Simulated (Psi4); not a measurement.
# CHFO (SMILES O=CF) at LC-wPBE/def2-SVPD (density fitting)

What is the electrostatic solvation energy at fixed shape (ddPCM, carbon tetrachloride) of CHFO at LC-wPBE/def2-SVPD (density fitting)? Input form: a Python script.

The results are computed with Psi4 1.11.

## Step 1: The system as given

CHFO: 4 atoms, total charge 0, spin state singlet. SMILES: `O=CF`. Geometry: relaxed at GFN2-xTB.

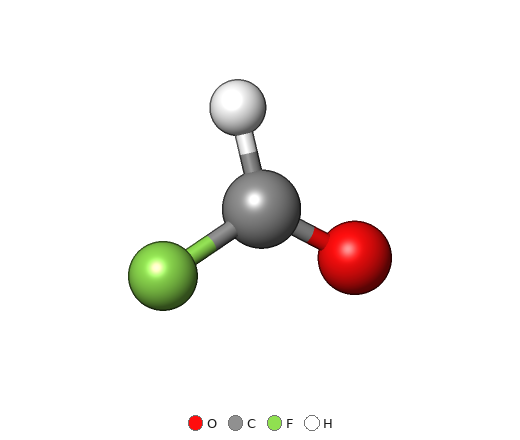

The structure, seen from a chosen angle (oxygen red, carbon grey, fluorine green, hydrogen white).

## Step 2: The energy at LC-wPBE/def2-SVPD (density fitting)

chfo.py reads:

```python
import psi4

psi4.set_memory('1600 MB')
psi4.set_num_threads(1)
psi4.core.set_output_file('psi4.out', False)

m = psi4.geometry("""
O     -1.68125154     0.37042411     1.56843489
C     -0.09399498     0.13859251     0.04333142
F      1.10429926    -2.06142664    -0.34270183
H      0.67094726     1.55242891    -1.26906448
units au
symmetry c1
no_reorient
no_com
""")

psi4.set_options({
    'scf_type': 'df',
})

result, w = psi4.energy("lc-wpbe/def2-SVPD", molecule=m, return_wfn=True)
print(f'total energy {result:.8f} hartree = {result * 27.211386:.5f} eV')
```

Launch:

```console
$ python chfo.py
```

psi4.out:

```text
[...]
  Running in c1 symmetry.
[...]
  Nuclear repulsion =   67.642179686681786
[...]
  Multiplicity = 1
[...]
  Nalpha       = 12
  Nbeta        = 12
[...]
    Number of basis functions: 74
[...]
   @DF-RKS iter   1:  -213.36077637556923   -3.89271e-01   7.64871e-03 ADIIS/DIIS
[...]
   @DF-RKS iter   9:  -213.47947278886375   -1.05128e-08   2.08674e-07 DIIS
[...]
    Orbital Energies [Eh]
    ---------------------
    Doubly Occupied:
       1A    -24.534445     2A    -19.025974     3A    -10.310026
       4A     -1.379676     5A     -1.225511     6A     -0.804094
       7A     -0.715329     8A     -0.653823     9A     -0.638203
      10A     -0.553438    11A     -0.529424    12A     -0.461488
[...]
  @DF-RKS Final Energy:  -213.47947278886375
   => Energetics <=
    Nuclear Repulsion Energy =             67.6421796866817857
    One-Electron Energy =                -427.7917752193546903
    Two-Electron Energy =                 166.3454714132614640
    DFT Exchange-Correlation Energy =     -19.6753486694523048
    Empirical Dispersion Energy =           0.0000000000000000
    VV10 Nonlocal Energy =                  0.0000000000000000
    Total Energy =                       -213.4794727888637453
[...]
 Multipole Moments:
 ------------------------------------------------------------------------------------
     Multipole            Electronic (a.u.)      Nuclear  (a.u.)        Total (a.u.)
 ------------------------------------------------------------------------------------
 L = 1.  Multiply by 2.5417464519 to convert [e a0] to [Debye]
 Dipole X            :          3.8260730           -3.4043416            0.4217314
 Dipole Y            :         13.6454927          -13.2054629            0.4400297
 Dipole Z            :         -9.0489846            8.4540867           -0.5948979
 Magnitude           :                                                    0.8516966
[...]
```

The script printed:

```text
total energy -213.47947279 hartree = -5809.07234 eV
```

It took 4.2 s on 1 thread of Intel Xeon 6975P-C (Granite Rapids), shared host; peak memory 0.41 GiB.

## Step 3: The energy at LC-wPBE/def2-SVPD (density fitting, ddPCM carbon tetrachloride)

chfo.py reads:

```python
import psi4

psi4.set_memory(1600000000)
psi4.set_num_threads(1)
psi4.set_output_file('psi4.out', False)

m = psi4.geometry("""
0 1
O     -0.889680     0.196020     0.829980
C     -0.049740     0.073340     0.022930
F      0.584370    -1.090860    -0.181350
H      0.355050     0.821510    -0.671560
symmetry c1
no_reorient
no_com
""")

options = {'basis': 'def2-SVPD', 'scf_type': 'df', 'ddx': True, 'ddx_model': 'pcm', 'ddx_solvent': 'carbontetrachloride', 'ddx_radii_set': 'uff'}
psi4.set_options(options)

e_tot, wfn = psi4.energy('lc-wpbe', molecule=m, return_wfn=True)
print(f'lc-wpbe energy: {e_tot:.10f} Eh')
```

Launch:

```console
$ python chfo.py
```

psi4.out:

```text
[...]
  Running in c1 symmetry.
[...]
  Nuclear repulsion =   67.642179664515808
[...]
  Multiplicity = 1
[...]
  Nalpha       = 12
  Nbeta        = 12
[...]
    Number of basis functions: 74
[...]
   @DF-RKS iter   1:  -213.36682666109584   -3.95322e-01   7.55445e-03 ADIIS/DIIS
[...]
   @DF-RKS iter   9:  -213.48182237440395   -9.49981e-09   1.98099e-07 DIIS
[...]
    Orbital Energies [Eh]
    ---------------------
    Doubly Occupied:
       1A    -24.534252     2A    -19.026062     3A    -10.308903
       4A     -1.379378     5A     -1.225744     6A     -0.802060
       7A     -0.713967     8A     -0.653292     9A     -0.639943
      10A     -0.553099    11A     -0.529846    12A     -0.461843
[...]
  @DF-RKS Final Energy:  -213.48182237440395
   => Energetics <=
    Nuclear Repulsion Energy =             67.6421796645158082
    One-Electron Energy =                -427.8011089522246948
    Two-Electron Energy =                 166.3559396730404387
    DFT Exchange-Correlation Energy =     -19.6763220505981025
    Empirical Dispersion Energy =           0.0000000000000000
    VV10 Nonlocal Energy =                  0.0000000000000000
    DD Solvation Energy =                 -0.0025107091374009
    Total Energy =                       -213.4818223744039472
[...]
 Multipole Moments:
 ------------------------------------------------------------------------------------
     Multipole            Electronic (a.u.)      Nuclear  (a.u.)        Total (a.u.)
 ------------------------------------------------------------------------------------
 L = 1.  Multiply by 2.5417464519 to convert [e a0] to [Debye]
 Dipole X            :          3.8666435           -3.4043416            0.4623019
 Dipole Y            :         13.6765342          -13.2054629            0.4710713
 Dipole Z            :         -9.1019246            8.4540867           -0.6478379
 Magnitude           :                                                    0.9248379
[...]
```

The script printed:

```text
lc-wpbe energy: -213.4818223744 Eh
```

Run time: 5.7 s. Hardware: 1 thread of Intel Xeon 6975P-C (Granite Rapids), shared host; peak memory 0.42 GiB.

## Step 4: Results

Level: LC-wPBE/def2-SVPD (density fitting).

| quantity | value |
| --- | --- |
| gas phase: total energy | -213.47947 Eh |
| gas phase: dipole moment | 2.16 D |
| gas phase: HOMO energy | -12.56 eV |
| gas phase: LUMO energy | 1.49 eV |
| gas phase: HOMO–LUMO gap | 14.05 eV |
| ddPCM, carbon tetrachloride: total energy | -213.48182 Eh |
| ddPCM, carbon tetrachloride: dipole moment | 2.35 D |
| ddPCM, carbon tetrachloride: HOMO energy | -12.57 eV |
| ddPCM, carbon tetrachloride: LUMO energy | 1.56 eV |
| ddPCM, carbon tetrachloride: HOMO–LUMO gap | 14.13 eV |
| ddPCM, carbon tetrachloride: solvent term in the energy | -6.6 kJ/mol |
| energy change from gas to solvent at fixed shape | -0.064 eV |

**Reading.** The solvent model (ddPCM, carbon tetrachloride) lowers the energy by 0.06 eV (−6.2 kJ/mol) at the same shape. It holds the electrostatic part alone, without cavity or dispersion terms.
